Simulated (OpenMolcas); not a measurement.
Multiconfigurational calculation: Cm⁴⁺ complex (part 2 of 2)

The same run, continued: Cm⁴⁺ with 4 ligands (F; tetrahedron, 2.03 Å), with no charges around it. Method: state-averaged CASSCF, active space 6 electrons in the shell 5f, basis ANO-RCC-VDZP on the metal and ANO-RCC-VDZP on the ligands, DKH2 scalar Hamiltonian, spin-orbit coupling by RASSI with atomic mean-field integrals (OpenMolcas).

Log (extracts), continued:
```
--- RASSI ---
SPIN-FREE ENERGIES:
  (Shifted by EMIN (a.u.) =     -31589.6481737440)

 SF State       Relative EMIN(au)   Rel lowest level(eV)    D:o, cm**(-1)

     1             0.0000000000        0.0000000000              0.0000
     2             0.0114605297        0.3118568993           2515.2955
     3             0.0114605297        0.3118568993           2515.2955
     4             0.0114605297        0.3118568993           2515.2955
     5             0.0138994070        0.3782221326           3050.5672
     6             0.0138994070        0.3782221326           3050.5672
     7             0.0138994070        0.3782221326           3050.5672
     8             0.0967528465        2.6327790773          21234.7953
     9             0.0967528465        2.6327790773          21234.7953
    10             0.0987335956        2.6866780054          21669.5195
    11             0.0987335956        2.6866780054          21669.5195
    12             0.0987335956        2.6866780054          21669.5195
    13             0.1023821439        2.7859600633          22470.2833
    14             0.1023821439        2.7859600633          22470.2833
    15             0.1025548509        2.7906596582          22508.1881
    16             0.1025548509        2.7906596582          22508.1881
    17             0.1025548509        2.7906596582          22508.1881
    18             0.1029346507        2.8009945373          22591.5445
    19             0.1104668780        3.0059568857          24244.6773
    20             0.1104668780        3.0059568857          24244.6773
    21             0.1104668780        3.0059568857          24244.6773
    22             0.1108711232        3.0169569575          24333.3989
    23             0.1108711232        3.0169569575          24333.3989
    24             0.1108711232        3.0169569575          24333.3989
    25             0.1119699251        3.0468568785          24574.5580
    26             0.1119699251        3.0468568785          24574.5580
    27             0.1119699251        3.0468568785          24574.5580
    28             0.1132146221        3.0807268111          24847.7375
    29             0.1132146221        3.0807268111          24847.7375
    30             0.1136996755        3.0939257867          24954.1944
    31             0.1136996755        3.0939257867          24954.1944
    32             0.1136996755        3.0939257867          24954.1944
    33             0.1150282849        3.1300790902          25245.7904
    34             0.1150282849        3.1300790902          25245.7904
    35             0.1160228083        3.1571414488          25464.0631
    36             0.1160228083        3.1571414488          25464.0631
    37             0.1160228083        3.1571414488          25464.0631
    38             0.1183299318        3.2199214788          25970.4182
    39             0.1255928011        3.4175542202          27564.4337
    40             0.1255928011        3.4175542202          27564.4337
Eigenvalues of complex Hamiltonian:
   -----------------------------------
  (Shifted by EMIN (a.u.) =     -31589.6481737440)

 SO State       Relative EMIN(au)   Rel lowest level(eV)    D:o, cm**(-1)

     1            -0.0608176671        0.0000000000              0.0000
     2            -0.0489937142        0.3217461512           2595.0577
     3            -0.0489937142        0.3217461506           2595.0577
     4            -0.0489937142        0.3217461502           2595.0577
     5            -0.0353596373        0.6927482838           5587.3917
     6            -0.0353596373        0.6927482838           5587.3917
     7            -0.0353596373        0.6927482837           5587.3917
     8            -0.0316233993        0.7944164987           6407.4012
     9            -0.0316233993        0.7944164994           6407.4012
    10            -0.0210637605        1.0817589077           8724.9740
    11            -0.0210637605        1.0817589070           8724.9740
    12            -0.0210637605        1.0817589075           8724.9740
    13            -0.0210482736        1.0821803275           8728.3730
    14            -0.0210482737        1.0821803266           8728.3730
    15            -0.0210482736        1.0821803279           8728.3730
    16            -0.0195829725        1.1220532025           9049.9694
    17            -0.0154725486        1.2339035360           9952.1032
    18            -0.0100024155        1.3827534401          11152.6586
    19            -0.0100024155        1.3827534397          11152.6586
    20            -0.0100024155        1.3827534402          11152.6586
    21            -0.0078028674        1.4426061915          11635.4036
    22            -0.0078028675        1.4426061902          11635.4036
    23            -0.0070091899        1.4642032566          11809.5957
    24            -0.0070091899        1.4642032573          11809.5957
    25            -0.0070091899        1.4642032575          11809.5957
    26            -0.0025448266        1.5856847713          12789.4102
    27            -0.0025448266        1.5856847720          12789.4102
    28            -0.0025448266        1.5856847714          12789.4102
    29            -0.0012848388        1.6199707869          13065.9456
    30            -0.0012848388        1.6199707871          13065.9456
    31            -0.0012848388        1.6199707870          13065.9456
    32             0.0018506822        1.7052926594          13754.1129
    33             0.0018506822        1.7052926600          13754.1129
    34             0.0019863258        1.7089837094          13783.8832
    35             0.0019863258        1.7089837091          13783.8832
    36             0.0019863258        1.7089837099          13783.8832
    37             0.0073644400        1.8553296509          14964.2428
    38             0.0074893700        1.8587291698          14991.6618
    39             0.0074893700        1.8587291708          14991.6618
    40             0.0074893700        1.8587291711          14991.6618
    41             0.0075152146        1.8594324378          14997.3340
Weights of the five most important spin-orbit-free states for each spin-orbit state.

 SO State  Total energy (au)           Spin-free states, spin, and weights
 -------------------------------------------------------------------------------------------------------
    1        -0.060818       1 3.0  0.1261    3 3.0  0.0750    2 3.0  0.0750    4 3.0  0.0750   10 2.0  0.0707
    2        -0.048994       1 3.0  0.1717    4 3.0  0.1200   12 2.0  0.1061    6 3.0  0.0991    9 2.0  0.0965
    3        -0.048994       1 3.0  0.1717    7 3.0  0.1107    5 3.0  0.1074   11 2.0  0.1057    3 3.0  0.0939
    4        -0.048994       1 3.0  0.1717    6 3.0  0.1191    2 3.0  0.1159   10 2.0  0.1059    3 3.0  0.0925
    5        -0.035360       1 3.0  0.3842    4 3.0  0.1522    3 3.0  0.1197    5 3.0  0.1077    2 3.0  0.0485
    6        -0.035360       1 3.0  0.3842    4 3.0  0.1382    2 3.0  0.1170    6 3.0  0.0808    3 3.0  0.0652
    7        -0.035360       1 3.0  0.3842    2 3.0  0.1549    3 3.0  0.1355    7 3.0  0.0820   10 2.0  0.0434
    8        -0.031623       6 3.0  0.1720    5 3.0  0.1713    7 3.0  0.1692    2 3.0  0.1127    4 3.0  0.1014
    9        -0.031623       7 3.0  0.1725    5 3.0  0.1703    6 3.0  0.1697    3 3.0  0.1111    4 3.0  0.1046
   10        -0.021064       1 3.0  0.3635    6 3.0  0.1353    5 3.0  0.1196    4 3.0  0.1003    3 3.0  0.0952
   11        -0.021064       1 3.0  0.3635    6 3.0  0.1293    7 3.0  0.1192    3 3.0  0.1077    2 3.0  0.1019
   12        -0.021064       1 3.0  0.3635    7 3.0  0.1357    5 3.0  0.1289    4 3.0  0.1093    2 3.0  0.0936
```

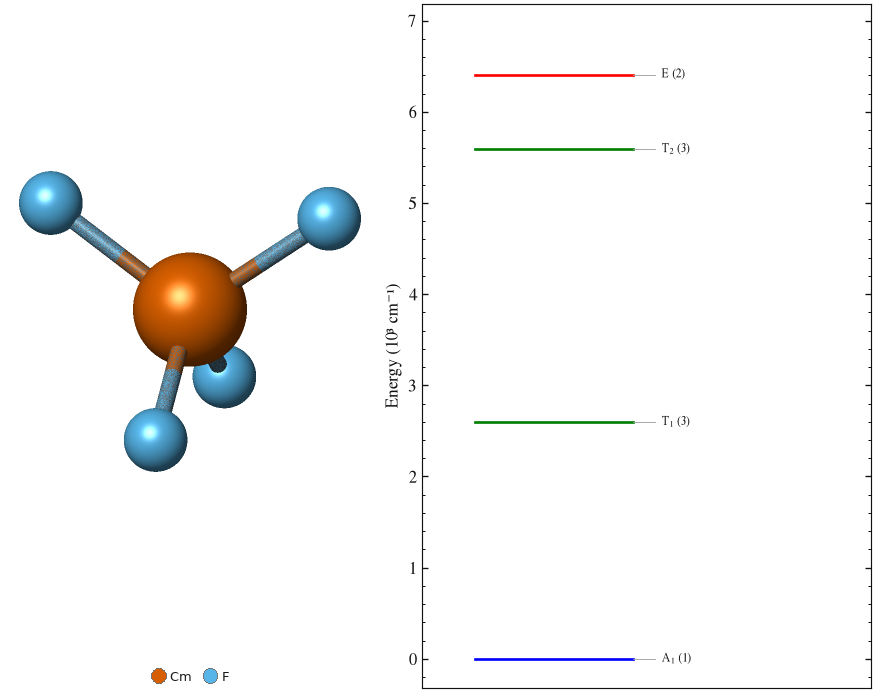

Fig. 2: Cm⁴⁺ (5f⁶) with 4 ligands, F⁻, at 2.03 Å (arrangement: tetrahedron, Td), and its levels. Labels give the representation in O, Td, D4 or D3 as the site allows (double group for half-integer spin) where it could be assigned and, in brackets, the degeneracy; spin-free states, where drawn, share the zero of the spin-orbit levels. The ground level is A₁, non-degenerate, 56 % from states of spin multiplicity 7 (of the 140 states of multiplicity 5, 88 enter the spin-orbit step). The next level lies at 2,600 cm⁻¹ (T₁). The active orbitals hold 95 to 98 % metal character (Löwdin), and the Mulliken charge of the metal is +2.64.

Outcome of the run: converged.

The OpenMolcas run behind this (5 atoms in its input) took 3.2 min of wall time on one thread of Arm Neoverse V1. The command was `OMP_NUM_THREADS=1 MOLCAS_MEM=2457 MOLCAS_PROJECT=a pymolcas a.inp > a.log`. The host was shared with other jobs, which can slow a run.
